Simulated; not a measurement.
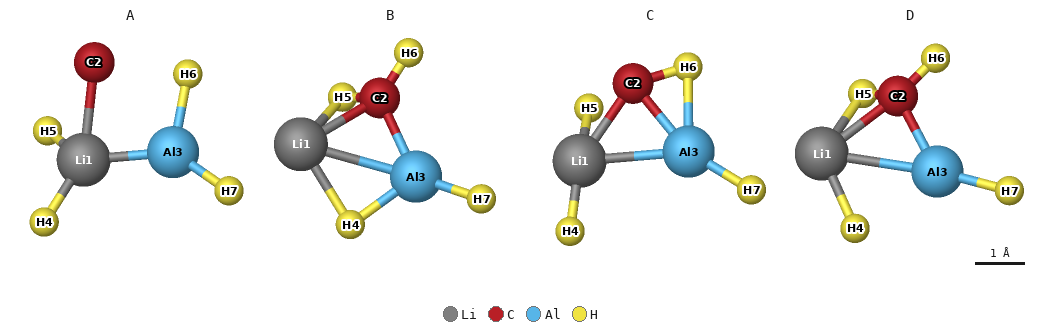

4 geometries from one relaxation of CH₄AlLi, in shuffled order. The picture is a ball-and-stick view, seen at a tilt.

Level of theory: RKS PBE-D4/def2-SVP. Settings: force threshold 0.03 eV/Å; at most 250 steps.

### Order the frames from highest to lowest energy.

A, C, D, B. They are steps 0, 4, 8, 17, at +1096.2 kJ/mol, +416.8 kJ/mol, +49.3 kJ/mol relative to the last. The energy falls by 1096.2 kJ/mol in 16 accepted moves (17 points after the start). Largest force component: 4.4 eV/Å at the start, 0.026 eV/Å at the end. The line search rejected the trial step at point 15 of the run, counted from 0. The largest move after the best rigid fit is that of Li1, 1.02 Å. Largest moves by element: Li 1.02 Å, H 1.01 Å, C 1.00 Å, Al 0.61 Å. Near-neighbour distances that change, for instance: Al3–H4 3.019 → 1.684 Å, C2–H5 2.200 → 1.122 Å, Al3–H6 1.666 → 2.636 Å, C2–H6 1.946 → 1.106 Å. New bonds form: C2–Al3 (2.45 → 1.88 Å), C2–H6 (1.95 → 1.11 Å). Bonds break: Al3–H6 (1.67 → 2.64 Å). Among the angles between lasting bonds that change: Al3–Li1–H4 122.2° → 43.1°, C2–Li1–H4 146.5° → 89.9°, Al3–Li1–H5 121.9° → 71.5°. Cost: 20 s on 2 threads of Arm Neoverse V1 (shared host).
